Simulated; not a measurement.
# Metal on semiconductor: SiC/GaN/HfN, part 4 of 6

Aim: where the metal's Fermi level sits in the semiconductor's gap in SiC/GaN/HfN, and what the stack passes. The semiconductor is SiC zinc blende(111), undoped, with its far face capped by hydrogen, and the metal is HfN rock salt(111), with GaN zinc blende(111) between them (whole bilayers). After relaxation the nearest pair at the metal is N–Ga at 1.88 Å, along the normal. The common net has a side of 3.097 Å, which strains the semiconductor by +0.0 %, the layer between by -3.7 % and the metal by -3.3 %, against typed lattice constants near PBE's. The first steps treat the bulk crystals alone.

PBE DFT, plane waves, PAW files (the session's first sound run).

So far. Step 4 (Relaxing the interfaces): The largest force component on a free atom ends at 0.032 eV/Å. The work functions of the outer faces are 2.00 and 7.83 eV.

**5. T(E) from the semiconductor into the metal, atomic planes in the barrier 4, gap between the electrodes 7.12 Å**

This step: PBE DFT, plane waves, PAW files; ballistic transmission by layer matching between semi-infinite leads.

System of this step: SiC/GaN/HfN. The cell holds 32 atoms: 7 C, 7 Si, 9 N, 2 Ga, 6 Hf and 1 H. Cell: a = 3.097 Å, b = 3.097 Å, c = 54.012 Å, α = 90.0°, β = 90.0°, γ = 120.0°. Regions: left electrode, 14 atoms (7 C and 7 Si); barrier, 4 atoms (2 N and 2 Ga); right electrode, 13 atoms (7 N and 6 Hf). Vacuum lies along c.

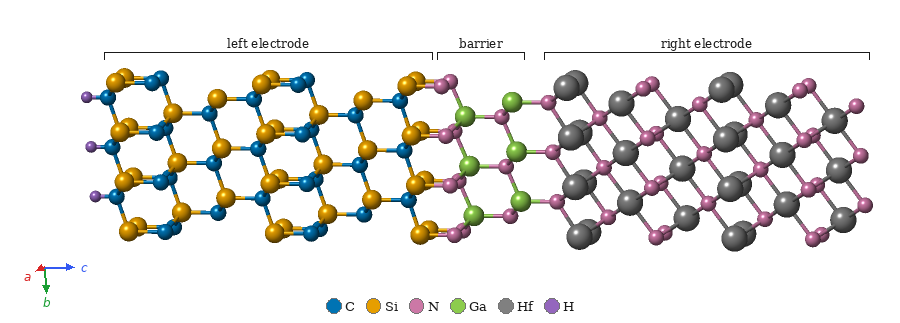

The cell of this step (carbon blue, silicon orange, nitrogen pink, gallium green, hafnium grey, hydrogen purple). 1×3×1 cells are drawn. Some periodic images of atoms are drawn too.

The semiconductor is one lead and the metal the other. The lead's open channels mark its band edges against the Fermi level.

Input file input.yaml:

```yaml
crystal:
  lattice:
    - [3.097, 0.0, 0.0]
    - [-1.5485, 2.6820806755, 0.0]
    - [0.0, 0.0, 54.0119493948]
  atoms:
    - { symbol: C, position: [0.66666667, 0.33333333, 0.1499668146] }
    - { symbol: Si, position: [0.0, 0.0, 0.1616699533] }
    - { symbol: C, position: [0.0, 0.0, 0.1967837219] }
    - { symbol: Si, position: [0.33333333, 0.66666667, 0.2084868606] }
    - { symbol: C, position: [0.33333333, 0.66666667, 0.2436006293] }
    - { symbol: Si, position: [0.66666667, 0.33333333, 0.255303768] }
    - { symbol: C, position: [0.66666667, 0.33333333, 0.2904175366] }
    - { symbol: Si, position: [0.0, 0.0, 0.3021206753] }
    - { symbol: C, position: [0.0, 0.0, 0.337234444] }
    - { symbol: Si, position: [0.33333333, 0.66666667, 0.3489375827] }
    - { symbol: C, position: [0.33333333, 0.66666667, 0.3840513514] }
    - { symbol: Si, position: [0.66666667, 0.33333333, 0.39575449] }
    - { symbol: C, position: [0.66666667, 0.33333333, 0.431079648] }
    - { symbol: Si, position: [0.0, 0.0, 0.4421700884] }
    - { symbol: "N", position: [0.0, 0.0, 0.4752188447] }
    - { symbol: Ga, position: [0.33333333, 0.66666667, 0.4897028473] }
    - { symbol: "N", position: [0.33333333, 0.66666667, 0.5248539774] }
    - { symbol: Ga, position: [0.66666667, 0.33333333, 0.5391471415] }
    - { symbol: "N", position: [0.66666667, 0.33333333, 0.5739740581] }
    - { symbol: Hf, position: [0.0, 0.0, 0.5955297845] }
    - { symbol: "N", position: [0.33333333, 0.66666667, 0.6190512857] }
    - { symbol: Hf, position: [0.66666667, 0.33333333, 0.644186062] }
    - { symbol: "N", position: [0.0, 0.0, 0.6693208384] }
    - { symbol: Hf, position: [0.33333333, 0.66666667, 0.6944556147] }
    - { symbol: "N", position: [0.66666667, 0.33333333, 0.7195903911] }
    - { symbol: Hf, position: [0.0, 0.0, 0.7447251674] }
    - { symbol: "N", position: [0.33333333, 0.66666667, 0.7698599438] }
    - { symbol: Hf, position: [0.66666667, 0.33333333, 0.7949947201] }
    - { symbol: "N", position: [0.0, 0.0, 0.8201294964] }
    - { symbol: Hf, position: [0.33333333, 0.66666667, 0.8452642728] }
    - { symbol: "N", position: [0.66666667, 0.33333333, 0.8703990491] }
    - { symbol: H, position: [0.66666667, 0.33333333, 0.1296009509] }
kpoints:
  mp_grid: { grid: [12, 12, 1] }
scf:
  occupations: { method: fermi_dirac, width: 0.1 }
  max_iter: 150
hamiltonian:
  xc: pbe
efield:
  axis: 3
  dipole_correction: true
output:
  transmission:
    kmesh: [18, 18]
    e_range: [-2.5, 2.5]
    de: 0.05
    leads: [[5, 7], [24, 26]]
  dos: { projected: true, e_range: [-6, 5], de: 0.05 }
  write_potential: true
  write_density: true
  volumetric_format: npy
  elf: true
```

Command:

```sh
dft run input.yaml --threads 4 --pin off --max-ram 16384MiB --backend cpu --events-out ev --progress --plain --runs-dir out
```

Numbers of over 12 decimals in the logs are rounded to 6 here.

What it wrote:

```text
[...]
Crystal: 32 atoms, lattice volume = 448.645 Å³
Basis set: ecut = 420 eV, 8701 PW (Γ)
Bands: 174, of which v1, the nominal top of the filled ones, is band 142 counted from 1 (141 counted from 0)
Symmetry: 6 space group operations
[...]
k-points: 19 of 144 (time reversal used)
[...]
SCF iter   1: F=—  HF=-111596.343617 eV  |F-HF|=—  |Δ(HF+E_count)|=         —  Δρ=1.24e-2  dr2=3.66e1  ethr=1.77e-3  p=-0.166 e·Å  D=-6.68e-2 V/Å  ΔV_dip=3.61 eV  dr2_dipole=4.74e1  V_vac-E_F(+/−)=7.75/4.17 eV  ⟨swp⟩=6.8  Hψ=14451  notcnv=0  defer=216
[...]
SCF iter  16: F=-111595.777910 eV  HF=-111595.777910 eV  |F-HF|=7.75e-8  |Δ(HF+E_count)|=   1.84e-8  Δρ=2.06e-6  dr2=5.88e-8  ethr=3.52e-11  p=-0.251 e·Å  D=-1.01e-1 V/Å  ΔV_dip=5.47 eV  dr2_dipole=3.61e-8  V_vac-E_F(+/−)=8.20/2.73 eV  ⟨swp⟩=18.4  Hψ=19272  notcnv=0
WARN: efield: at this solve's end the planar-averaged density reaches 1.44e-5 e/Å³ inside the ramp window [0.9315, 0.0685] (bound 1e-5 e/Å³), and -6.90e-6 e/Å³ on another of its planes; by the running means of the window's planes the mean density over a ramp is at most 1.08e-5 e/Å³, which is held to the bound (the quickstart, § The vacuum guard, A window that rings); the window's nearer edge stands 3.30 Å from this s [...]
SCF 1 converged in 16 iterations: F = -111595.777910 eV  dr2 = 5.88e-8
[...]
transmission: 155 of 1517 steps passed
transmission: 307 of 1517 steps passed
[...]
transmission: 1517 of 1517 steps passed
WARN: The output density's exchange-correlation potential varies sharply where the density is thin. Do not read a vacuum level from v_tot or v_xc, or from such a field of the output density. On a cell that repeats whose density bears no net charge and no dipole along the vacuum's axis use v_es (v_loc + v_h of the components); under efield.dipole_correction with no amplitude use v_es + v_field, which holds any externa [...]
SCF converged after 16 iterations
Free energy (F): -111595.777910 eV
[...]
Internal energy: -111595.604395 eV  (E = F + TS)
E sigma→0 (E₀):  -111595.691152 eV
Entropy (-TS):   -0.173515 eV (-5.422 meV/atom)
Fermi energy:    10.841684 eV
Dipole field:    D = -0.101470 V/Å  (p = -0.251581 e·Å, saw-weighted, corrected)
Work function:   Φ+ = 8.2081 eV   Φ− = 2.7278 eV
[...]
Vacuum region:   at the solve's end the planar-averaged density reaches 1.44e-5 e/Å³ inside the ramp window [0.9315, 0.0685] (bound 1e-5 e/Å³), and -6.90e-6 e/Å³ on another of its planes; by the running means of the window's planes the mean density over a ramp is at most 1.08e-5 e/Å³, which is held to the bound (the quickstart, § The vacuum guard, A window that rings)
[...]
--- Band table (eV; the first three rows and the last of 19) ---
  k-point 0: bands = [... 138 lower, 10.3204, 10.6846, 10.6846, 11.0557, 11.1890, 11.1890, 11.5821, 11.7593, ... 28 higher]
  k-point 1: bands = [... 138 lower, 10.1798, 10.6282, 10.6801, 10.9015, 11.2736, 11.3454, 11.5107, 11.9177, ... 28 higher]
  k-point 2: bands = [... 138 lower, 9.6182, 10.1394, 10.6734, 10.6838, 11.2100, 11.5801, 11.8709, 11.9858, ... 28 higher]
  k-point 18: bands = [... 138 lower, 9.9866, 9.9893, 11.8815, 11.9464, 11.9932, 12.4412, 12.5127, 12.8835, ... 28 higher]
--- Transmission ---
  basis      : 73 plane waves across, 41 finite elements along
  points     : 37, standing for a mesh of 18 x 18
  energies   : 101 from -2.500000 to 2.500000 eV about the Fermi level, 0.050000 eV apart; the leads are filled to 0.000000 eV, and channels, transmission and decay are at 0.000000 eV
  crystal 0  : C1Si1, at the sites [5, 7], period 2.5287 Å, over 15.17 Å; its Hamiltonian steps by up to 129.7 meV: too much for a lead, lay more layers or, if its atoms are ordered, name the step of that order
    offset         : up to 0.0000 Å between an atom of the period and one for which it stands
    channels       : 2.777778e-2 a spin
    conductance    : none, the energies end too early or step too widely for 300 K: set another output.transmission.e_range or a lower de, or, where they end at an eighth of basis.ecutwfc, a higher one
    slowest decay  : 0.0619 /Å at (0.4444, 0.0556)
  crystal 1  : N1Hf1, at the sites [24, 26], period 2.7152 Å, over 14.93 Å; its Hamiltonian steps by up to 90.1 meV: too much for a lead, lay more layers or, if its atoms are ordered, name the step of that order
[...]
channels       : 1.185185e0 a spin
[...]
slowest decay  : 0.4023 /Å at (0.3333, 0.3333)
  junction   : crystal 0 to crystal 1, 16.95 to 37.68 Å
    transmission   : 4.170603e-5 a spin
[...]
```

Run time: 3.1 min. Hardware: 4 threads of Arm Neoverse V2, shared host; peak memory 2.9 GiB; 12 min of CPU time.

In the SCF lines HF is the Harris–Foulkes energy and dr2 the Hartree energy of the density residual, in eV; the loop may stop once dr2 is under the threshold and the program's other checks hold. Hψ counts applications of the Hamiltonian.

Numbers from this step:

```
free energy                                         : -111595.7779 eV
Fermi energy                                        : 10.84 eV
level to which the leads are filled                 : 0 eV from the Fermi level
transmission at the Fermi level (a spin, zone mean) : 4.17e-5
channels of the lower lead                          : 0.02778
channels of the upper lead                          : 1.185
potential step in the lower lead                    : 129.7 meV
potential step in the upper lead                    : 90.1 meV
```

One spin. Transmission, zone mean against energy, zero at the Fermi level:

| energy (eV) | transmission, zone mean |
| --- | --- |
| -2.500 | 5.7e-4 |
| -2.000 | 4.5e-5 |
| -1.500 | 0 |
| -1.000 | 0 |
| -0.500 | 0 |
| 0.000 | 4.2e-5 |
| 0.500 | 3.1e-4 |
| 1.000 | 0.00134 |
| 1.500 | 0.00889 |
| 2.000 | 0.0644 |
| 2.500 | 0.336 |

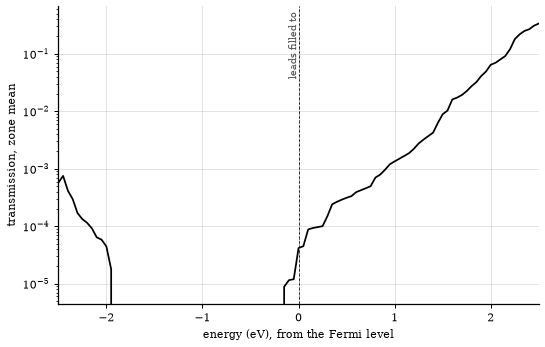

Transmission, zone mean against energy.

One spin. Open channels, zone mean against energy, zero at the Fermi level:

| energy (eV) | lower lead | upper lead |
| --- | --- | --- |
| -2.500 | 0.972 | 0.287 |
| -2.000 | 0.435 | 0.417 |
| -1.500 | 0 | 0.620 |
| -1.000 | 0 | 0.864 |
| -0.500 | 0 | 1.03 |
| 0.000 | 0.0278 | 1.19 |
| 0.500 | 0.139 | 1.46 |
| 1.000 | 0.306 | 1.59 |
| 1.500 | 0.472 | 1.74 |
| 2.000 | 0.602 | 1.59 |
| 2.500 | 0.898 | 2.21 |

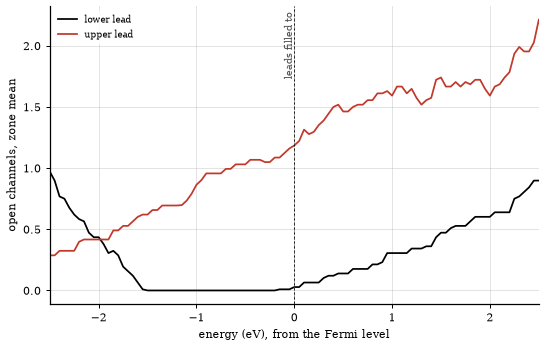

Open channels, zone mean, plotted against energy.

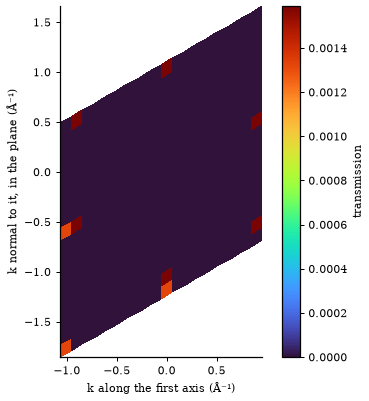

Transmission over k1 and k2. At 0.0000 eV from the Fermi level.

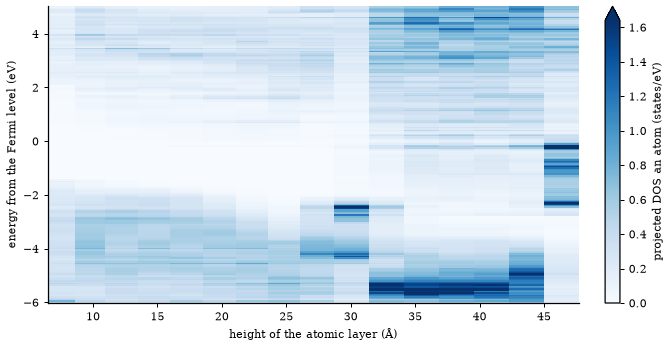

Projected DOS an atom over height of the atomic layer and energy from the Fermi level. Layers: H C Si C Si C Si C Si C Si C Si C Si N Ga N Ga N Hf N Hf N Hf N Hf N Hf N Hf N; projections on atoms miss part of the total, and the computed bands can run out at the top of the range; a column is the mean of 2 neighbouring layers, the last of those left over.

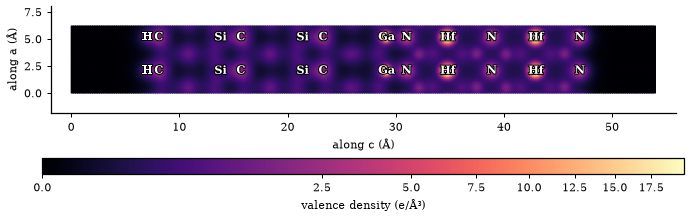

Valence density in the ca plane at fractional y = 0.333, with atoms of C and Si and Ga and N and Hf and H within 0.2 Å of it. It is the smooth field of the valence electrons, not physical close to the nuclei. The colour scale is stretched toward low values.

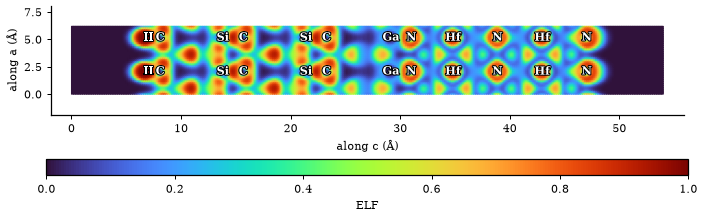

ELF in the ca plane at fractional y = 0.333, with atoms of C and Si and Ga and N and Hf and H within 0.2 Å of it. It is the smooth field of the valence electrons, not physical close to the nuclei.

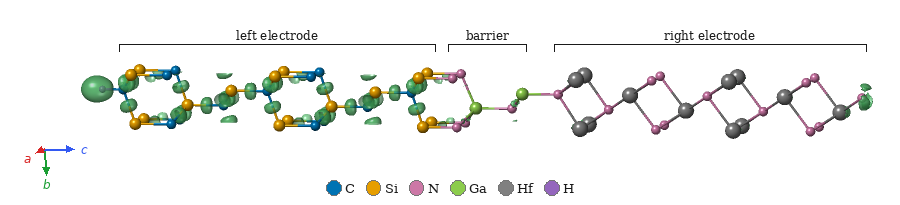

Surface of ELF = 0.85.

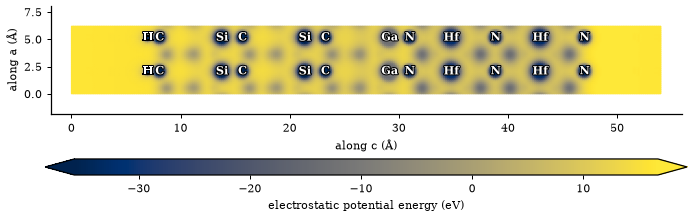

Electrostatic potential energy in the ca plane at fractional y = 0.333, with atoms of C and Si and Ga and N and Hf and H within 0.2 Å of it. With pseudopotentials it is smooth inside the atoms' cores, unlike the true potential.

The semiconductor's channels close between -1.55 and -0.15 eV. In the worse lead the potential repeats within 130 meV, which the program flags as too much for a lead, so a field runs through the lead, as a polar stacking gives, or the lead is short. At one or more of this run's solves the program warned of density in the dipole ramp over its bound, where dipole, forces and levels can be off.

(Part 4 of 6 ends here.)

[Logs are printed without paths, hosts, clocks, repeated set-up lines and the standing remarks that a program may print on its own settings, such as how far it seeks lower states.]

[Hosts, paths, dates, database ids (printed as entryN), source tags and the programs' standing remarks are cut or masked in the printed files.]
